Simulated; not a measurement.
**Ag chain started as a zigzag: one chain at several levels of theory**

Aim: how far do the period, the moment and the conductance of the Ag chain started as a zigzag depend on the functional, the datasets and spin-orbit coupling, and at what cost?

Method: DFT PBE, plane waves, PAW; relaxation of a chain's period, in the first sound run; inputs show where later runs differ.

## (1) Starting point

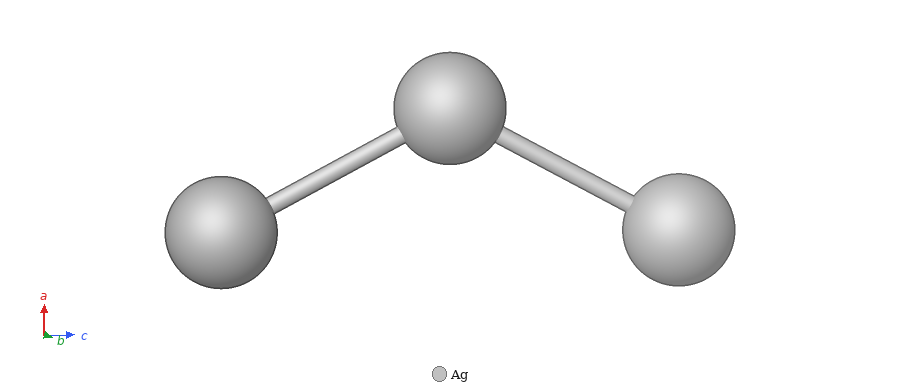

Start, viewed from the side, with the c axis across the page; silver light grey. Some periodic images of atoms are drawn too.

The cell holds 2 atoms: 2 Ag. Its edges and angles: a = 9.000 Å, b = 7.500 Å, c = 4.865 Å, α = 90.0°, β = 90.0°, γ = 90.0°. Vacuum lies along a and b. The structure's axis is c.

## (2) Relaxation of atoms and period, level PBE, cutoff 420 eV

Band widths follow the bond lengths, so the chain is relaxed first. The atoms and the third cell vector are free; the box across stays fixed as vacuum. Moments are seeded so that a magnetic state can form if it lies lower. A Fermi-Dirac smearing is set since the result may be a metal. The pressure printed is a third of the stress's trace over the whole box, vacuum included; only the stress along the axis is relaxed.

Input file input.yaml:

```yaml
crystal:
  lattice:
    - [9.0, 0.0, 0.0]
    - [0.0, 7.5, 0.0]
    - [0.0, 0.0, 4.8650412367]
  atoms:
    - { symbol: Ag, position: [0.428144769, 0.5, 0.0], spin: 0.5 }
    - { symbol: Ag, position: [0.571855231, 0.5, 0.5], spin: 0.5 }
magnetization:
  spin_polarized: true
kpoints:
  mp_grid: { grid: [1, 1, 17] }
scf:
  occupations: { method: fermi_dirac, width: 0.05 }
hamiltonian:
  xc: pbe
relax:
  cell: { fix: [a, b, alpha, beta, gamma] }
  max_steps: 60
```

Run with:

```
$ dft run input.yaml --threads 4 --pin off --max-ram 8192MiB --backend cpu --events-out ev --progress --plain --runs-dir out
```

Numbers of over 12 decimals in the logs are rounded to 6 here.

Log:

```text
Engine: dft, aarch64-unknown-linux-gnu
Pseudopotentials: kind: paw
Pseudopotential: Ag, paw, valence charge 19, recommended cutoff 420 eV (normal), Ag.paw
Functional definition: PBE
  parameter kappa = 0.804
  parameter beta = 0.066725
  exchange = pbe_x(kappa = kappa, mu = beta*pi^2/3)
  correlation = pbe_c(beta = beta)
Crystal: 2 atoms, lattice volume = 328.390 Å³
Basis set: ecut = 420 eV, 6395 PW (Γ), exchange–correlation on 128×108×72 points (8 copies of the dense FFT grid, shifted against one another)
Bands: 24, of which v1, the nominal top of the filled ones, is band 19 counted from 1 (18 counted from 0)
Symmetry: 8 space group operations
Space group: Pmma (ITA 51), of the structure as read, at distance tolerance 6.9e-5 Å
Magnetic group: BNS 51.289 (UNI 387), of the structure as read, at distance tolerance 6.9e-5 Å
k-points: 9 of 17
Non-local potential: Ag, projectors of the file, l = 0: 3, l = 1: 2, l = 2: 2, l = 3: 1
PAW form: soft (Blöchl's): semilocal exchange-correlation on the pseudo side does not see the compensation charge
PAW one-centre angular grid: Ag, 590 points (default); XC on 64 Gauss nodes
Initial density: superposition of atomic densities (neutral atoms: chi_scale 0, normalization atom)
Starting moments: Σ|m| = 1 μB on 2 of 2 sites
Initial wavefunctions: pseudopotential atomic-orbital guess
Functional: x = pbe(κ = 0.804, μ = 0.219515), c = pbe(β = 0.066725)
iter 1 solved again at ethr=9.47e-4 eV; its pass at ethr=3.10e-3 eV (dr2=3.60e-1 eV) is discarded
SCF iter   1: F=—  HF=-15178.540073 eV  |F-HF|=—  |Δ(HF+E_count)|=         —  Δρ=1.40e-2 (↑1.40e-2 ↓8.80e-3)  dr2=3.82e-1  dr2_m=3.58e-1  M=0.011 μB ∫|m|=0.088 μB  β_m=0.30  ethr=9.47e-4  ⟨swp⟩=1.0  Hψ=2517  notcnv=0
eigensolver tolerance schedule calibrated: the retry pair's looser diagonalisation under-reported the residual by θ = 0.06 (0.11/decade); ethr = c·dr2/N_el runs at the constant in force after the calibration composes with the one it found (an armed cap, an earlier calibration), c = 7.6e-2
preconditioner: auto → Resta (q_TF=auto, 1.905 Å⁻¹)  ε∞=3.3  [insulator: Δε(μ)=0.296 eV  Ē_g=6.404 eV  σ=0.050 eV  W_gap=0.90  n_scr=42 (ndim 8)  ℏωp=9.6 eV  f_vac=0.731  D(μ)=0.24/eV (n_scr^D=0)  ε∞_Penn≈3.3  vacuum switching on, ρ_ref=3.0e-3 e/Å³]
spin=Collinear: Resta preconditioning applied to the charge; magnetization (m = ρ↑ − ρ↓) channel mixes plain (no charge-response kernel on spin).
SCF iter   2: F=—  HF=-15178.507659 eV  |F-HF|=—  |Δ(HF+E_count)|=   3.24e-2  Δρ=8.87e-3 (↑8.87e-3 ↓7.37e-3)  dr2=1.26e-1  dr2_m=1.85e-1  M=0.006 μB ∫|m|=0.067 μB  β_m=0.30  ethr=7.67e-4  ⟨swp⟩=2.8  Hψ=707  notcnv=0
SCF iter   3: F=—  HF=-15178.500476 eV  |F-HF|=—  |Δ(HF+E_count)|=   7.18e-3  Δρ=6.10e-3 (↑5.35e-3 ↓6.10e-3)  dr2=1.54e-2  dr2_m=9.61e-2  M=0.004 μB ∫|m|=0.049 μB  β_m=0.30  ethr=2.52e-4  ⟨swp⟩=2.0  Hψ=786  notcnv=0  defer=6
SCF iter   4: F=—  HF=-15178.509492 eV  |F-HF|=—  |Δ(HF+E_count)|=   9.02e-3  Δρ=4.13e-3 (↑4.13e-3 ↓4.03e-3)  dr2=1.81e-3  dr2_m=4.96e-2  M=0.002 μB ∫|m|=0.037 μB  β_m=0.30  ethr=3.09e-5  ⟨swp⟩=2.0  Hψ=681  notcnv=0  defer=6
SCF iter   5: F=—  HF=-15178.515134 eV  |F-HF|=—  |Δ(HF+E_count)|=   5.64e-3  Δρ=2.94e-3 (↑2.92e-3 ↓2.94e-3)  dr2=2.73e-4  dr2_m=2.57e-2  M=0.002 μB ∫|m|=0.028 μB  β_m=0.30  ethr=3.63e-6  ⟨swp⟩=2.4  Hψ=677  notcnv=0  defer=6
SCF iter   6: F=—  HF=-15178.517875 eV  |F-HF|=—  |Δ(HF+E_count)|=   2.74e-3  Δρ=2.12e-3 (↑2.12e-3 ↓2.10e-3)  dr2=6.67e-5  dr2_m=1.34e-2  M=0.001 μB ∫|m|=0.021 μB  β_m=0.30  ethr=5.47e-7  ⟨swp⟩=2.0  Hψ=618  notcnv=0  defer=6
SCF iter   7: F=—  HF=-15178.519250 eV  |F-HF|=—  |Δ(HF+E_count)|=   1.37e-3  Δρ=1.53e-3 (↑1.51e-3 ↓1.53e-3)  dr2=2.77e-6  dr2_m=6.96e-3  M=0.001 μB ∫|m|=0.016 μB  β_m=0.30  ethr=1.34e-7  ⟨swp⟩=2.0  Hψ=673  notcnv=0  defer=6
Mixer restart at iter 7: flushing history
spin-set hold released at iteration 7 (site moments contracting): the magnetisation degrees of freedom join the quasi-Newton model from the next iteration; the mixer history was flushed
SCF iter   8: F=—  HF=-15178.519959 eV  |F-HF|=—  |Δ(HF+E_count)|=   7.09e-4  Δρ=1.10e-3 (↑1.10e-3 ↓1.10e-3)  dr2=1.14e-6  dr2_m=3.63e-3  M=0.000 μB ∫|m|=0.012 μB  β_m=0.65  ethr=5.55e-9  ⟨swp⟩=3.1  Hψ=976  notcnv=0  defer=6
SCF iter   9: F=—  HF=-15178.520723 eV  |F-HF|=—  |Δ(HF+E_count)|=   7.64e-4  Δρ=2.25e-5 (↑1.32e-5 ↓2.25e-5)  dr2=6.27e-7  dr2_m=8.51e-7  M=-0.000 μB ∫|m|=0.001 μB  β_m=0.71  ethr=2.30e-9  ⟨swp⟩=3.0  Hψ=964  notcnv=0  defer=6
SCF iter  10: F=—  HF=-15178.520720 eV  |F-HF|=—  |Δ(HF+E_count)|=   2.37e-6  Δρ=1.08e-5 (↑1.08e-5 ↓4.94e-6)  dr2=2.66e-7  dr2_m=1.38e-7  M=-0.000 μB ∫|m|=0.000 μB  β_m=0.70  ethr=1.26e-9  ⟨swp⟩=2.0  Hψ=764  notcnv=0  defer=6
SCF iter  11: F=—  HF=-15178.520720 eV  |F-HF|=—  |Δ(HF+E_count)|=   1.51e-7  Δρ=4.81e-6 (↑2.53e-6 ↓4.81e-6)  dr2=3.92e-8  dr2_m=3.39e-8  M=-0.000 μB ∫|m|=0.000 μB  β_m=0.74  ethr=2.01e-10  ⟨swp⟩=2.2  Hψ=1602  notcnv=0
SCF iter  12: F=—  HF=-15178.520720 eV  |F-HF|=—  |Δ(HF+E_count)|=   5.86e-8  Δρ=1.14e-6 (↑6.42e-7 ↓1.14e-6)  dr2=2.14e-9  dr2_m=2.01e-9  M=-0.000 μB ∫|m|=0.000 μB  β_m=0.87  ethr=7.86e-11  ⟨swp⟩=3.7  Hψ=1297  notcnv=0
SCF iter  13: F=-15178.520720 eV  HF=-15178.520720 eV  |F-HF|=3.82e-11  |Δ(HF+E_count)|=   3.81e-9  Δρ=1.44e-7 (↑8.81e-8 ↓1.44e-7)  dr2=4.48e-11  dr2_m=3.24e-11  M=-0.000 μB ∫|m|=0.000 μB  ethr=4.29e-12  ⟨swp⟩=3.0  Hψ=1040  notcnv=0
WARN: the starting moments were not kept: the SCF closed with an absolute magnetisation of 6.6e-6 μB, where they sum to 1 μB in size (2 sites). That is at most 0.1 of that sum. Measured as dr2_m measures the in/out step, that magnetisation stands 5.2e-12 eV from none, at or under the dr2_threshold of 1.0e-7 eV: it is no larger than a step whose dr2_m would equal this threshold. The system may hold no moment; this SCF [...]
SCF 1 converged in 13 iterations: F = -15178.520720 eV  dr2 = 4.48e-11
  greatest PAW one-centre occupation: 1.000 electrons in one spin orbital (limit 2), on the Ag atom at site 1 (counted from 0), in its partial waves of l = 0
relax step   1: F+E_penalty+E_count = -15178.52072041 eV  Δ(F+E_penalty+E_count) = +0.000e0 eV  max|allowed force component| = 3.588e-1 eV/Å  Δτ_max = 0.0000 Å  P = -0.476 GPa  Ω = 328.390 Å³  fix = [a, b, alpha, beta, gamma]  reactions: a -0.269, b -0.130 GPa  (13 SCF iters, dr2 threshold 1.00e-7 eV, accepted)
Crystal: 2 atoms, lattice volume = 322.908 Å³
Basis set: ecut = 420 eV, 6277 PW (Γ), exchange–correlation on 128×108×72 points (8 copies of the dense FFT grid, shifted against one another)
[...]
relax step  11: F+E_penalty+E_count = -15179.00316934 eV  Δ(F+E_penalty+E_count) = -1.318e-1 eV  max|allowed force component| = 6.700e-1 eV/Å  Δτ_max = 0.0122 Å  P = +0.052 GPa  Ω = 199.052 Å³  energy of the carried Pulay correction = +1.016e-2 eV  fix = [a, b, alpha, beta, gamma]  reactions: a +1.307, b -0.168 GPa  (9 SCF iters, dr2 threshold 2.00e-7 eV, accepted)
relax step  12: F+E_penalty+E_count = -15179.12497642 eV  Δ(F+E_penalty+E_count) = -1.218e-1 eV  max|allowed force component| = 4.048e-1 eV/Å  Δτ_max = 0.1707 Å  P = -0.235 GPa  Ω = 182.819 Å³  energy of the carried Pulay correction = +1.224e-2 eV  fix = [a, b, alpha, beta, gamma]  reactions: a -0.701, b -0.176 GPa  (10 SCF iters, dr2 threshold 2.00e-7 eV, accepted)
relax step  13: F+E_penalty+E_count = -15178.64420712 eV  Δ(F+E_penalty+E_count) = +4.808e-1 eV  max|allowed force component| = 1.506e0 eV/Å  Δτ_max = 0.1336 Å  P = +4.150 GPa  Ω = 166.439 Å³  energy of the carried Pulay correction = +1.469e-2 eV  fix = [a, b, alpha, beta, gamma]  (10 SCF iters, dr2 threshold 2.00e-7 eV, rejected (line search))
relax step  14: F+E_penalty+E_count = -15179.14152922 eV  Δ(F+E_penalty+E_count) = -1.655e-2 eV  max|allowed force component| = 2.284e-1 eV/Å  Δτ_max = 0.0949 Å  P = +0.011 GPa  Ω = 187.635 Å³  energy of the carried Pulay correction = +1.159e-2 eV  fix = [a, b, alpha, beta, gamma]  reactions: a +0.650, b -0.172 GPa  (10 SCF iters, accepted)
relax step  15: F+E_penalty+E_count = -15179.15330183 eV  Δ(F+E_penalty+E_count) = -1.177e-2 eV  max|allowed force component| = 9.121e-4 eV/Å  Δτ_max = 0.0320 Å  P = +0.029 GPa  Ω = 184.353 Å³  energy of the carried Pulay correction = +1.203e-2 eV  fix = [a, b, alpha, beta, gamma]  reactions: a +0.195, b -0.173 GPa  (9 SCF iters, dr2 threshold 2.00e-7 eV, accepted)
relax step  16: F+E_penalty+E_count = -15179.15332441 eV  Δ(F+E_penalty+E_count) = -2.258e-5 eV  max|allowed force component| = 1.015e-3 eV/Å  Δτ_max = 0.0006 Å  P = +0.008 GPa  Ω = 184.619 Å³  energy of the carried Pulay correction = +1.200e-2 eV  fix = [a, b, alpha, beta, gamma]  reactions: a +0.194, b -0.173 GPa  (6 SCF iters, dr2 threshold 1.07e-8 eV, accepted)
Basis set: ecut = 420 eV, 3663 PW (Γ), exchange–correlation on 128×108×40 points (8 copies of the dense FFT grid, shifted against one another)
Initial wavefunctions: pseudopotential atomic-orbital guess (no wavefunctions were taken with the density)
iter 1 solved again at ethr=3.50e-7 eV; its pass at ethr=3.10e-3 eV (dr2=1.33e-4 eV) is discarded
SCF iter   1: F=—  HF=-15179.150143 eV  |F-HF|=—  |Δ(HF+E_count)|=         —  Δρ=1.30e-4 (↑1.30e-4 ↓1.30e-4)  dr2=1.54e-5  dr2_m=5.40e-12  M=-0.000 μB ∫|m|=0.000 μB  β_m=0.30  ethr=3.50e-7  ⟨swp⟩=3.0  Hψ=2966  notcnv=0
preconditioner: auto → Resta (q_TF=auto, 2.096 Å⁻¹)  ε∞=3.8  [insulator: Δε(μ)=0.352 eV  Ē_g=7.615 eV  σ=0.050 eV  W_gap=0.51  n_scr=22 (ndim 8)  ℏωp=12.8 eV  f_vac=0.672  D(μ)=1.24/eV (n_scr^D=8)  ε∞_Penn≈3.8  vacuum switching on, ρ_ref=4.2e-3 e/Å³]
spin=Collinear: Resta preconditioning applied to the charge; magnetization (m = ρ↑ − ρ↓) channel mixes plain (no charge-response kernel on spin).
SCF iter   2: F=—  HF=-15179.150159 eV  |F-HF|=—  |Δ(HF+E_count)|=   1.61e-5  Δρ=8.85e-5 (↑8.85e-5 ↓8.85e-5)  dr2=6.78e-6  dr2_m=3.99e-12  M=-0.000 μB ∫|m|=0.000 μB  β_m=0.53  ethr=4.06e-8  ⟨swp⟩=3.0  Hψ=868  notcnv=0
SCF iter   3: F=—  HF=-15179.150169 eV  |F-HF|=—  |Δ(HF+E_count)|=   9.10e-6  Δρ=2.17e-5 (↑2.17e-5 ↓2.17e-5)  dr2=3.68e-7  dr2_m=1.72e-12  M=-0.000 μB ∫|m|=0.000 μB  β_m=0.57  ethr=1.78e-8  ⟨swp⟩=2.2  Hψ=680  notcnv=0
SCF iter   4: F=—  HF=-15179.150173 eV  |F-HF|=—  |Δ(HF+E_count)|=   4.37e-6  Δρ=1.81e-6 (↑1.81e-6 ↓1.81e-6)  dr2=5.33e-9  dr2_m=7.02e-13  M=-0.000 μB ∫|m|=0.000 μB  β_m=0.79  ethr=9.69e-10  ⟨swp⟩=2.2  Hψ=738  notcnv=0
SCF iter   5: F=—  HF=-15179.150173 eV  |F-HF|=—  |Δ(HF+E_count)|=   1.52e-8  Δρ=1.05e-7 (↑1.02e-7 ↓1.05e-7)  dr2=7.63e-11  dr2_m=1.74e-13  M=-0.000 μB ∫|m|=0.000 μB  β_m=0.89  ethr=1.40e-11  ⟨swp⟩=2.0  Hψ=770  notcnv=0
SCF iter   6: F=-15179.150173 eV  HF=-15179.150173 eV  |F-HF|=5.28e-11  |Δ(HF+E_count)|=   7.99e-8  Δρ=3.13e-8 (↑2.87e-8 ↓3.13e-8)  dr2=1.26e-11  dr2_m=6.61e-14  M=-0.000 μB ∫|m|=0.000 μB  ethr=1.00e-12  ⟨swp⟩=7.6  Hψ=2123  notcnv=0
the starting moments were not kept: the SCF closed with an absolute magnetisation of 1.4e-6 μB, where they sum to 1 μB in size (2 sites). That is at most 0.1 of that sum. Measured as dr2_m measures the in/out step, that magnetisation stands 1.3e-13 eV from none, at or under the dr2_threshold of 2.0e-11 eV: it is no larger than a step whose dr2_m would equal this threshold.
SCF 17 converged in 6 iterations: F = -15179.150173 eV  dr2 = 1.26e-11
relax step  17: F+E_penalty+E_count = -15179.15017287 eV  Δ(F+E_penalty+E_count) = +3.152e-3 eV  max|allowed force component| = 7.498e-4 eV/Å  Δτ_max = 0.0000 Å  P = -0.006 GPa  Ω = 184.619 Å³  fix = [a, b, alpha, beta, gamma]  reactions: a +0.184, b -0.186 GPa  stress off target by 1.53e-2 GPa on what of the cell is left free  SCF on the basis re-selected at this cell (its energy is not comparable with the rows above)  (6 SCF iters)
basis re-selected at this cell: Δ(F+E_penalty+E_count) = +3.152e-3 eV, ΔP = -0.014 GPa vs the last step (what re-selecting the basis moved, of the pressure what is left beyond the Pulay correction that the steps carried, after the strain that the cell walked since its last selection, with what the two solves' SCF thresholds leave and, on support functions, any second-order correction that the steps lacked; it is no measure of the basis error at this ecutwfc). The dense FFT grid was sized anew with the basis: this SCF ran on 64×54×20 points, the steps before it on 64×54×36, so part of this shift can come from that change (see relax.cell in the input reference). [rest of the remark cut]
SCF converged after 6 iterations
Magnetization: -0.0000 μB (19.0000 up, 19.0000 down)
Absolute magnetization: 0.0000 μB (∫|ρ↑−ρ↓|, with the PAW one-centre terms)
Spin contamination: 0.0000 ħ² per cell (⟨S²⟩ above its minimum at these occupations)
Per-site moments (μB) at R_I (Å): [(-1.340966040393065e-7, 1.128229), (-1.3409660418035225e-7, 1.128229)]
Free energy (F): -15179.150173 eV
Harris-Foulkes:  -15179.150173 eV  (|F-HF|=5.28e-11)
Internal energy: -15179.141111 eV  (E = F + TS)
E sigma→0 (E₀):  -15179.145642 eV
Entropy (-TS):   -0.009062 eV (-4.531 meV/atom)
Fermi energy:    -0.373745 eV
--- Per-component energies (eV) ---
  E_band       = -1111.668626
  E_kinetic    = 1055.945116
  E_local      = -13274.736321  (includes V_loc(G=0)·N_el)
  E_nonlocal   = 162.174125
  E_hartree    = 6119.571179
  E_xc         = -366.807785
  E_vxc        = -465.468539  (∫ρ·V_xc dr)
  E_paw        = -7807.164144  (= ΣΔE_a)
  E_vpaw       = -828.726389  (= ΣTr[D̂ρ^β])
  E_aug_tail   = 0.000615  (compensation charges beyond the density's cutoff)
  E_ewald      = -1068.123895
  E_smearing   = -0.009062  (= −TS)
  E_closure    = 0.000000  (closes the sum)
  Σ components = -15179.150173   (vs F -15179.150173, Δ=0.00e0)
--- Forces (eV/Å), atoms counted from 1 ---
  atom   1  Ag     0.00074977    -0.00000000     0.00000000
  atom   2  Ag    -0.00074977     0.00000000    -0.00000000
  max |Σ_I F_I| component: 2.02e-28 eV/Å
--- Stress (GPa, compression-positive) ---
        0.183777       0.000000       0.000000
        0.000000      -0.185626      -0.000000
        0.000000      -0.000000      -0.015282
  P = ⅓ Tr σ = -0.0057 GPa (-0.057 kbar)
--- Relaxed structure (16 steps of the walk, 15 accepted, 1 SCFs on fresh bases) ---
  F+E_penalty+E_count = -15179.15017287 eV   max|allowed force component| = 7.498e-4 eV/Å   (the final SCF, on the basis selected at the relaxed cell)
  cell:  # Å, volume = 184.6193 Å³
    - [9.0, 0.0, 0.0]
    - [0.0, 7.5, 0.0]
    - [0.0, 0.0, 2.735101]
  atoms:
    - { symbol: Ag, position: [0.366665, 0.500000, 0.0] }
    - { symbol: Ag, position: [0.633335, 0.500000, 0.500000] }
```

Elapsed: 41 s, on 4 threads of Arm Neoverse V1, shared host; peak memory 0.62 GiB; 2.6 min of CPU time.

The steps of the relaxation:

```csv
step,energy less that of the first step (eV),largest force component (eV/Å),pressure (GPa),volume (Å³)
1,0.0000,0.3588,-0.48,328.39
2,-0.0510,0.0526,-0.22,322.91
3,-0.0611,0.0979,-0.07,317.24
4,-0.0722,0.0943,-0.05,310.72
5,-0.0916,0.0147,-0.09,294.30
6,-0.1016,0.0707,-0.16,278.28
7,-0.1123,0.0602,-0.16,262.27
8,-0.1265,0.0937,-0.24,246.66
9,-0.2024,0.1099,-0.42,231.02
10,-0.3507,0.1348,-0.66,215.12
11,-0.4824,0.6700,0.05,199.05
12,-0.6043,0.4048,-0.23,182.82
13,-0.1235,1.5056,4.15,166.44
14,-0.6208,0.2284,0.01,187.64
15,-0.6326,0.0009,0.03,184.35
16,-0.6326,0.0010,0.01,184.62
17*,-0.6295,0.0008,-0.01,184.62
```

Relaxation steps marked * repeat the geometry before them on a plane-wave basis chosen anew for their cell, so energy and pressure can jump there. Relaxation step 13 was tried and not accepted.

The run keeps the 8 symmetry operations that it works with, so distortions that break them were not tested.

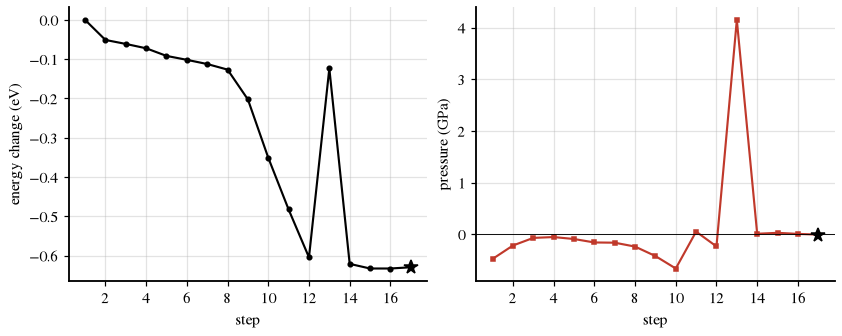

Energy and pressure along the relaxation. Stars mark steps on a basis chosen anew.

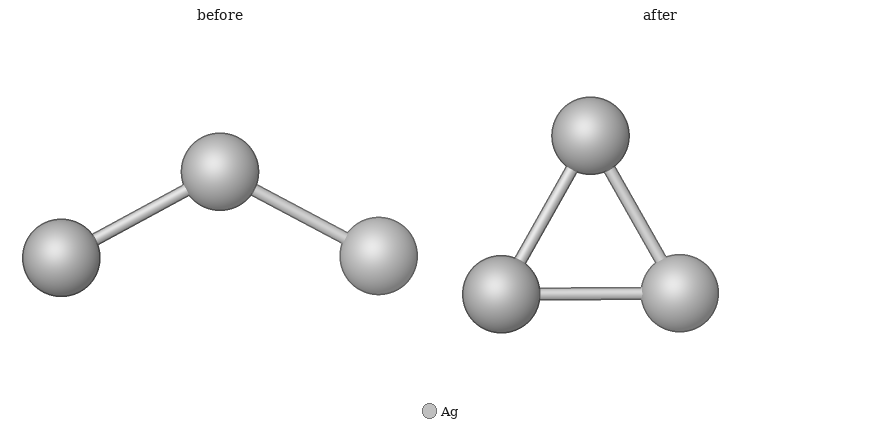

Before and after, at one scale.

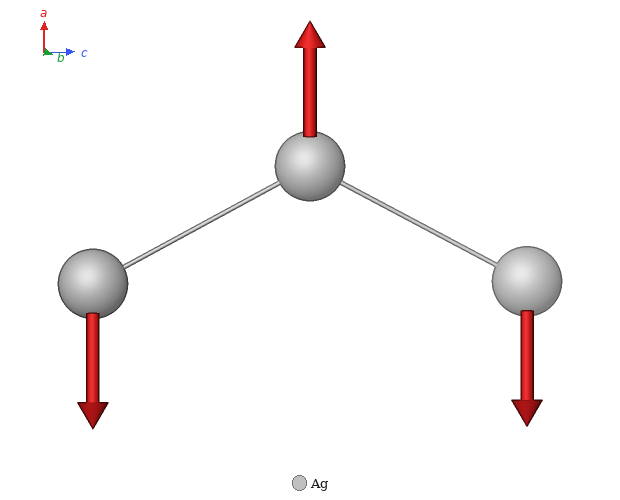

Displacements in the relaxation, exaggerated, measured against the changing cell; the longest in the cell stands for 0.55 Å. Some periodic images of atoms are drawn too.

```csv
cell as run,before,after,change
c (Å),4.865,2.735,-43.8 %
```

The atoms that moved most (Å, along periodic axes as changes of fractional coordinates times the final cell, across vacuum about the mean position):

```csv
atom,dx,dy,dz,length
Ag1,-0.553,0.000,0.000,0.553
Ag2,0.553,0.000,0.000,0.553
```

Final coordinates:

```xyz
2
Lattice="9.0000 0.0000 0.0000 0.0000 7.5000 0.0000 0.0000 0.0000 2.7351" Properties=species:S:1:pos:R:3
Ag    3.3000    3.7500    0.0000
Ag    5.7000    3.7500    1.3676
```

This step gave:

* energy at zero smearing: -15179.1456 eV
* cell length along the wire: 2.735 Å

The cell's length comes to 2.735 Å with no moment. That is -44 % against the start, more than a small adjustment.

The cell shrank by 43.8 % in its periodic edges. First to last step the energy falls by 0.629 eV, across changes of basis; the largest move, 0.55 Å, is that of Ag1 and 1 other atom alike.

(Part 1 of 4 ends here.)

[Logs are printed without paths, hosts, clocks, repeated set-up lines and the standing remarks that a program may print on its own settings, such as how far it seeks lower states.]

[Hosts, paths, dates, database ids (printed as entryN), source tags and the programs' standing remarks are cut or masked in the printed files.]
